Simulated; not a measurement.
## Run report: CoSi, single-point calculation

System: CoSi (2 atoms in the cell).
Method: DFT PBE, scalar-relativistic, plane waves, PAW, spin-polarised.

The structure was built on a prototype by a generator; it need not be a known phase. Figures and captions count atoms from 1; the log counts them from 0 in places.

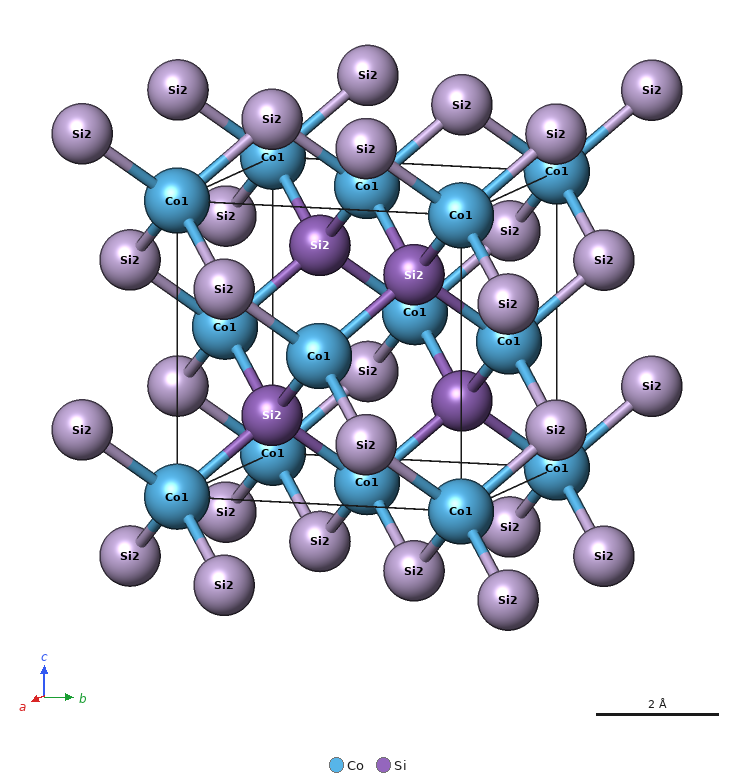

*The input geometry (ball-and-stick view of the cell 4 times as large as that of the calculation, set on its symmetry axes, seen slightly off an axis; neighbours outside the cell are drawn fainter; atoms are numbered from 1 in the order of the input).*

Near neighbours in the crystal (not all of them lie inside the picture): Co has 4 Si at 2.14 Å; Si has 4 Co at 2.14 Å.

### Input file
```yaml
crystal:
  lattice:
    - [0.0, 2.4753717842, 2.4753717842]
    - [2.4753717842, 0.0, 2.4753717842]
    - [2.4753717842, 2.4753717842, 0.0]
  atoms:
    - { symbol: Co, position: [0.0, 0.0, 0.0], spin: 2.0 }
    - { symbol: Si, position: [0.25, 0.25, 0.25] }
basis:
  ecutwfc: 420
kpoints:
  mp_grid: { grid: [6, 6, 6] }
hamiltonian:
  xc: pbe
scf:
  occupations: { method: gaussian, width: 0.1 }
  lower_state_search: "off"
output:
  forces: true
  stress: true
  eigenvalues: true
  populations: true
magnetization:
  spin_polarized: true
```

Launched with:
```bash
dft run input.yaml --threads 1 --pin off --max-ram 2560MiB --backend cpu --events-out ev --progress --plain --runs-dir out
```

### Log
```
Engine: dft, aarch64-unknown-linux-gnu
Pseudopotentials: kind: paw
Pseudopotential: Co, paw, valence charge 17, recommended cutoff 420 eV (normal), Co.paw
Pseudopotential: Si, paw, valence charge 4, recommended cutoff 420 eV (normal), Si.paw
Functional definition: PBE
  parameter kappa = 0.804
  parameter beta = 0.06672455060314922
  exchange = pbe_x(kappa = kappa, mu = beta*pi^2/3)
  correlation = pbe_c(beta = beta)
Crystal: 2 atoms, lattice volume = 30.336 Å³
Basis set: ecut = 420 eV, 609 PW (Γ), exchange–correlation on 48×48×48 points (8 copies of the dense FFT grid, shifted against one another)
Bands: 16, of which v1, the nominal top of the filled ones, is band 11 counted from 1 (10 counted from 0)
Symmetry: 24 space group operations
Space group: F-43m (ITA 216), of the structure as read, at distance tolerance 3.1e-5 Å
Magnetic group: BNS 216.74 (UNI 1576), of the structure as read, at distance tolerance 3.1e-5 Å
k-points: 16 of 216 (time reversal used)
Non-local potential: Co, projectors of the file, l = 0: 3, l = 1: 2, l = 2: 3, l = 3: 1
Non-local potential: Si, projectors of the file, l = 0: 2, l = 1: 2, l = 2: 2
PAW form: soft (Blöchl's): semilocal exchange-correlation on the pseudo side does not see the compensation charge
PAW one-centre angular grid: Co, 590 points (default); XC on 64 Gauss nodes
PAW one-centre angular grid: Si, 110 points (default); XC on 64 Gauss nodes
Initial density: superposition of atomic densities (chi_scale 0.1, normalization cell)
Starting moments: Σ|m| = 2 μB on 1 of 2 sites
Initial wavefunctions: pseudopotential atomic-orbital guess
Functional: x = pbe(κ = 0.804, μ = 0.2195149727645171), c = pbe(β = 0.06672455060314922)
SCF iter   1: F=—  HF=-5761.353797 eV  |F-HF|=—  |Δ(HF+E_count)|=         —  Δρ=1.81e-1 (↑4.60e-2 ↓1.81e-1)  dr2=6.22e0  dr2_m=3.27e0  M=0.376 μB ∫|m|=0.701 μB  β_m=0.30  ethr=3.10e-3  ⟨swp⟩=5.4  Hψ=2648  notcnv=0
preconditioner: auto → Kerker (q_TF=auto, 2.566 Å⁻¹)  [metal: Δε(μ)=0.072 eV  Ē_g=9.788 eV  σ=0.100 eV  W_gap=0.36  n_scr=14 (ndim 8)  ℏωp=24.3 eV  f_vac=0.000  D(μ)=0.70/eV (n_scr^D=0)]
spin=Collinear: Kerker preconditioning applied to the charge; magnetization (m = ρ↑ − ρ↓) channel mixes plain (no charge-response kernel on spin).
SCF iter   2: F=—  HF=-5761.100836 eV  |F-HF|=—  |Δ(HF+E_count)|=   2.53e-1  Δρ=1.08e-1 (↑1.08e-1 ↓4.27e-2)  dr2=1.04e0  dr2_m=1.34e0  M=0.470 μB ∫|m|=0.805 μB  β_m=0.30  ethr=3.10e-3  ⟨swp⟩=3.1  Hψ=1301  notcnv=0  defer=36
SCF iter   3: F=—  HF=-5761.059641 eV  |F-HF|=—  |Δ(HF+E_count)|=   4.12e-2  Δρ=7.43e-2 (↑5.87e-2 ↓7.43e-2)  dr2=5.24e-1  dr2_m=1.16e0  M=0.278 μB ∫|m|=0.636 μB  β_m=0.30  ethr=3.10e-3  ⟨swp⟩=2.8  Hψ=1080  notcnv=0  defer=35
SCF iter   4: F=—  HF=-5761.017479 eV  |F-HF|=—  |Δ(HF+E_count)|=   4.22e-2  Δρ=6.73e-2 (↑6.73e-2 ↓3.53e-2)  dr2=2.99e-1  dr2_m=7.20e-1  M=0.219 μB ∫|m|=0.577 μB  β_m=0.30  ethr=2.49e-3  ⟨swp⟩=2.5  Hψ=830  notcnv=0  defer=35
SCF iter   5: F=—  HF=-5761.052712 eV  |F-HF|=—  |Δ(HF+E_count)|=   3.52e-2  Δρ=4.69e-2 (↑4.69e-2 ↓3.71e-2)  dr2=3.25e-2  dr2_m=4.87e-1  M=0.180 μB ∫|m|=0.492 μB  β_m=0.30  ethr=1.43e-3  ⟨swp⟩=1.7  Hψ=816  notcnv=0  defer=36
SCF iter   6: F=—  HF=-5761.082307 eV  |F-HF|=—  |Δ(HF+E_count)|=   2.96e-2  Δρ=3.39e-2 (↑3.18e-2 ↓3.39e-2)  dr2=6.87e-4  dr2_m=3.00e-1  M=0.175 μB ∫|m|=0.432 μB  β_m=0.30  ethr=1.55e-4  ⟨swp⟩=2.0  Hψ=925  notcnv=0  defer=36
SCF iter   7: F=—  HF=-5761.102400 eV  |F-HF|=—  |Δ(HF+E_count)|=   2.01e-2  Δρ=2.86e-2 (↑2.36e-2 ↓2.86e-2)  dr2=5.26e-3  dr2_m=1.90e-1  M=0.170 μB ∫|m|=0.381 μB  β_m=0.30  ethr=3.27e-6  ⟨swp⟩=2.3  Hψ=784  notcnv=0  defer=36
Mixer restart at iter 7: flushing history
spin-set hold released at iteration 7 (site moments contracting): the magnetisation degrees of freedom join the quasi-Newton model from the next iteration; the mixer history was flushed
SCF iter   8: F=—  HF=-5761.114955 eV  |F-HF|=—  |Δ(HF+E_count)|=   1.26e-2  Δρ=2.17e-2 (↑2.05e-2 ↓2.17e-2)  dr2=4.84e-4  dr2_m=1.23e-1  M=0.161 μB ∫|m|=0.339 μB  β_m=0.56  ethr=3.27e-6  ⟨swp⟩=2.0  Hψ=819  notcnv=0  defer=36
SCF iter   9: F=—  HF=-5761.152530 eV  |F-HF|=—  |Δ(HF+E_count)|=   3.76e-2  Δρ=1.98e-2 (↑6.51e-3 ↓1.98e-2)  dr2=1.37e-1  dr2_m=1.25e-2  M=0.106 μB ∫|m|=0.167 μB  β_m=0.44  ethr=2.30e-6  ⟨swp⟩=2.9  Hψ=1140  notcnv=0  defer=36
SCF iter  10: F=—  HF=-5761.139968 eV  |F-HF|=—  |Δ(HF+E_count)|=   1.26e-2  Δρ=4.41e-3 (↑4.41e-3 ↓2.63e-3)  dr2=4.68e-4  dr2_m=3.43e-3  M=0.068 μB ∫|m|=0.112 μB  β_m=0.72  ethr=2.30e-6  ⟨swp⟩=2.6  Hψ=1168  notcnv=0  defer=36
SCF iter  11: F=—  HF=-5761.141899 eV  |F-HF|=—  |Δ(HF+E_count)|=   1.93e-3  Δρ=3.85e-3 (↑3.85e-3 ↓9.27e-4)  dr2=4.34e-3  dr2_m=6.61e-4  M=0.038 μB ∫|m|=0.057 μB  β_m=0.86  ethr=2.23e-6  ⟨swp⟩=2.0  Hψ=812  notcnv=0  defer=37
SCF iter  12: F=—  HF=-5761.142333 eV  |F-HF|=—  |Δ(HF+E_count)|=   4.34e-4  Δρ=1.97e-3 (↑1.97e-3 ↓1.32e-3)  dr2=2.28e-3  dr2_m=3.78e-5  M=0.013 μB ∫|m|=0.014 μB  β_m=0.81  ethr=2.23e-6  ⟨swp⟩=2.0  Hψ=747  notcnv=0  defer=37
SCF iter  13: F=—  HF=-5761.142114 eV  |F-HF|=—  |Δ(HF+E_count)|=   2.19e-4  Δρ=5.21e-4 (↑1.27e-4 ↓5.21e-4)  dr2=3.90e-5  dr2_m=2.51e-5  M=0.009 μB ∫|m|=0.010 μB  β_m=0.90  ethr=2.23e-6  ⟨swp⟩=2.4  Hψ=711  notcnv=0  defer=37
SCF iter  14: F=—  HF=-5761.142133 eV  |F-HF|=—  |Δ(HF+E_count)|=   1.91e-5  Δρ=3.72e-5 (↑3.72e-5 ↓3.12e-5)  dr2=1.53e-7  dr2_m=2.99e-7  M=0.001 μB ∫|m|=0.001 μB  β_m=0.95  ethr=1.86e-7  ⟨swp⟩=1.6  Hψ=593  notcnv=0  defer=37
SCF iter  15: F=—  HF=-5761.142134 eV  |F-HF|=—  |Δ(HF+E_count)|=   8.07e-7  Δρ=2.93e-5 (↑1.54e-5 ↓2.93e-5)  dr2=4.11e-7  dr2_m=1.54e-8  M=-0.000 μB ∫|m|=0.000 μB  β_m=0.98  ethr=4.76e-10  ⟨swp⟩=9.1  Hψ=2469  notcnv=0
iter 16 did not close the SCF: its close was put off for a magnetic moment that had not settled (scf_convergence_deferred on its scf_iter line)
SCF iter  16: F=-5761.142134 eV  HF=-5761.142134 eV  |F-HF|=2.86e-10  |Δ(HF+E_count)|=   1.90e-8  Δρ=2.15e-6 (↑2.15e-6 ↓2.06e-6)  dr2=5.62e-10  dr2_m=1.14e-9  M=-0.000 μB ∫|m|=0.000 μB  β_m=0.99  ethr=4.76e-10  ⟨swp⟩=2.9  Hψ=1595  notcnv=0
SCF iter  17: F=-5761.142134 eV  HF=-5761.142134 eV  |F-HF|=1.63e-10  |Δ(HF+E_count)|=  6.99e-10  Δρ=5.62e-7 (↑5.19e-7 ↓5.62e-7)  dr2=3.14e-10  dr2_m=2.80e-12  M=-0.000 μB ∫|m|=0.000 μB  ethr=2.68e-12  ⟨swp⟩=1.0  Hψ=1323  notcnv=0
WARN: the starting moments were not kept: the SCF closed with an absolute magnetisation of 1.7e-6 μB, where they sum to 2 μB in size (1 site). That is at most 0.1 of that sum. Measured as dr2_m measures the in/out step, that magnetisation stands 3.6e-13 eV from none, at or under the dr2_threshold of 1.0e-7 eV: it is no larger than a step whose dr2_m would equal this threshold. The system may hold no moment; this SCF shows only that its start led to no more than that. To try another start: raise the starting moments (crystal.atoms[].spin, magnetization.per_species, magnetization.initial_magnetization, or on a non-collinear deck that types none of these the spinor_matrix: blocks that start its atoms; where the total moment is fixed, keep their sum and leave initial_magnetization as it is; typed ones take the place of any that the run laid by itself, positive ones on a crystal's lanthanoids without a Hubbard term where scf.initial_density.shell_occupations: [] is typed) or, if the notice of its spin-set hold's release reads "site moments contracting" or "site moments show no strong build", lengthen the hold (scf.mixing.spin_hold: { on: { confirm: 4 } }). Each may lead to a state that holds a moment. A second SCF, from the converged charge density, with the starting moments and any scf.initial_density.shell_occupations laid on it anew, would have followed, and was not run: the deck does not ask for one (magnetization.retry_lost_moments is false, the default). To let it run, set magnetization.retry_lost_moments: true and run the deck again, where that key's refused combinations let it; where memory then withholds it, that run's warning says so.
SCF 1 converged in 17 iterations: F = -5761.142134 eV  dr2 = 3.14e-10
  greatest PAW one-centre occupation: 1.000 electrons in one spin orbital (limit 2), on the Co atom at site 0 (counted from 0), in its partial waves of l = 1
```

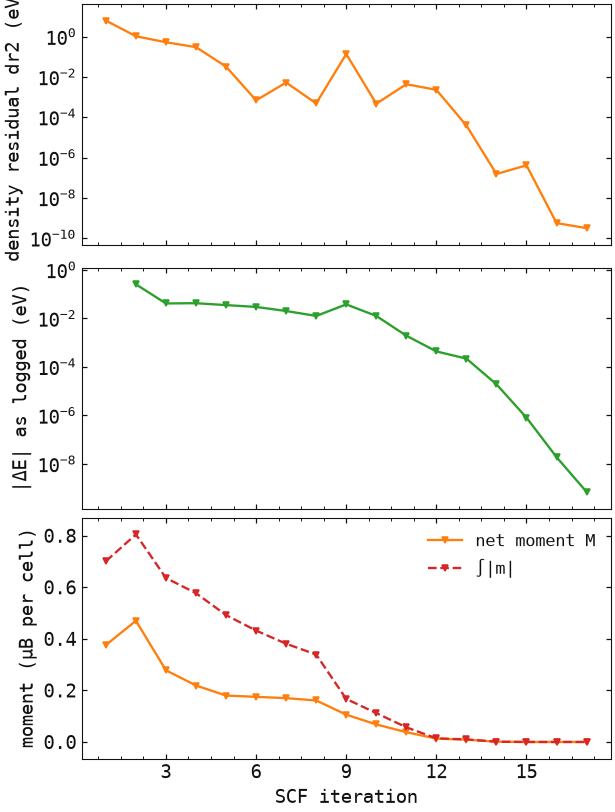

*Convergence of the self-consistent field: density residual dr2, size of the energy change and magnetic moment against the SCF iteration.*

The residual falls unevenly and jumps up by a factor of two or more 4 times on the way down. The net moment goes from 0.4 to 0.0 μB per cell, and ∫|m| falls to zero.

```
SCF converged after 17 iterations
Magnetization: -0.0000 μB (10.5000 up, 10.5000 down)
Absolute magnetization: 0.0000 μB (∫|ρ↑−ρ↓|, with the PAW one-centre terms)
Spin contamination: 0.0000 ħ² per cell (⟨S²⟩ above its minimum at these occupations)
Per-site moments (μB) at R_I (Å): [(-1.2377936953368624e-7, 0.8842906251829696), (-4.207400379458566e-7, 0.8842906251829696)]
Free energy (F): -5761.142134 eV
Harris-Foulkes:  -5761.142134 eV  (|F-HF|=1.63e-10)
Internal energy: -5761.132922 eV  (E = F + TS)
E sigma→0 (E₀):  -5761.137528 eV
Entropy (-TS):   -0.009212 eV (-4.606 meV/atom)
Fermi energy:    10.168576 eV
--- Per-component energies (eV) ---
  E_band       = -357.698941
  E_kinetic    = 503.642140
  E_local      = -4026.399768  (includes V_loc(G=0)·N_el)
  E_nonlocal   = 484.876794
  E_hartree    = 1718.118674
  E_xc         = -215.548569
  E_vxc        = -253.613316  (∫ρ·V_xc dr)
  E_paw        = -2033.556573  (= ΣΔE_a)
  E_vpaw       = -502.443616  (= ΣTr[D̂ρ^β])
  E_aug_tail   = 0.000138  (compensation charges beyond the density's cutoff)
  E_ewald      = -2192.265759
  E_smearing   = -0.009212  (= −TS)
  E_closure    = -0.000000  (closes the sum)
  Σ components = -5761.142134   (vs F -5761.142134, Δ=0.00e0)
--- Forces (eV/Å), atoms counted from 1 ---
  atom   1  Co     0.00000000     0.00000000    -0.00000000
  atom   2  Si     0.00000000     0.00000000    -0.00000000
  max |Σ_I F_I| component: 1.43e-16 eV/Å
--- Stress (GPa, compression-positive) ---
       10.606561      -0.000000       0.000000
       -0.000000      10.606561      -0.000000
        0.000000      -0.000000      10.606561
  P = ⅓ Tr σ = 10.6066 GPa (106.066 kbar)
--- Band table (eV; the first three rows and the last of 32) ---
  k-point 0 ↑: bands = ["-84.1642", "-47.5046", "-47.5046", "-47.5046", "-0.1764", "7.6475", "7.6475", "7.6475", "9.0179", "9.0179", "17.2429", "17.2429", "17.2429", "18.1721", "18.1721", "18.1721"]
  k-point 1 ↑: bands = ["-84.1641", "-47.5061", "-47.5048", "-47.5048", "0.2836", "7.4012", "7.7454", "7.7454", "8.9872", "8.9872", "13.8819", "16.1413", "16.1413", "18.9034", "19.3422", "19.3422"]
  k-point 2 ↑: bands = ["-84.1640", "-47.5092", "-47.5053", "-47.5053", "1.5306", "6.6266", "7.8613", "7.8613", "9.0721", "9.0721", "10.6918", "15.0310", "15.0310", "18.5404", "19.4468", "19.4468"]
  k-point 15 ↓: bands = ["-84.1639", "-47.5098", "-47.5078", "-47.5068", "3.7178", "6.2383", "7.9954", "8.3358", "9.0165", "9.0796", "9.6380", "10.6394", "11.4998", "18.4532", "18.7356", "22.7377"]
--- Löwdin populations: 2 sites ---
  site symbol       q [e]    m [muB]
     0     Co     16.7558    -0.0000
     1     Si      4.0441    -0.0000
  spilling = 0.009529 (of n_electrons = 21.000000)
```

### File populations.tsv
```
# site	symbol	l	j	q_up	q_dn
# orbitals = lowdin
# n_electrons = 21.000000
# spilling = 0.009529
0	Co	0_3S	-	0.980593	0.980593
0	Co	0_4S	-	0.323535	0.323536
0	Co	1_3P	-	2.989648	2.989648
0	Co	2_3D	-	4.084132	4.084133
1	Si	0_3S	-	0.719463	0.719463
1	Si	1_3P	-	1.302573	1.302574
```

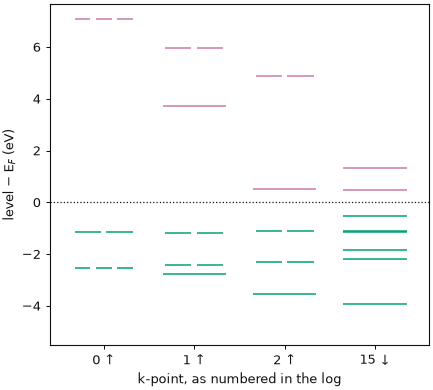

*Kohn–Sham levels near the Fermi level (dotted) at the few k-points that the log prints; levels within 0.02 eV of each other stand side by side.*

The system is metallic on the full mesh.

### Results in brief

- outcome: converged
- space group (tolerance 0.01 Å): F-43m (216)
- electrons treated: 21
- free energy: −5761.1421 eV
- Fermi energy: 10.169 eV
- gap on the k-point mesh: none (metallic)
- net moment of the cell: 0.00 μB
- integrated absolute moment: 0.00 μB
- pressure: 10.61 GPa
- largest force (length of the vector): under 0.001 eV/Å
- hardware: 1 thread of Arm Neoverse V1, 24 GiB of memory available, shared host
- wall time: 3.5 s
- peak memory: 0.28 GiB

### Remarks

Warnings of the run: some starting moments were not kept. The cell is under a pressure of 10.6 GPa at this level, so it is not at its equilibrium volume.
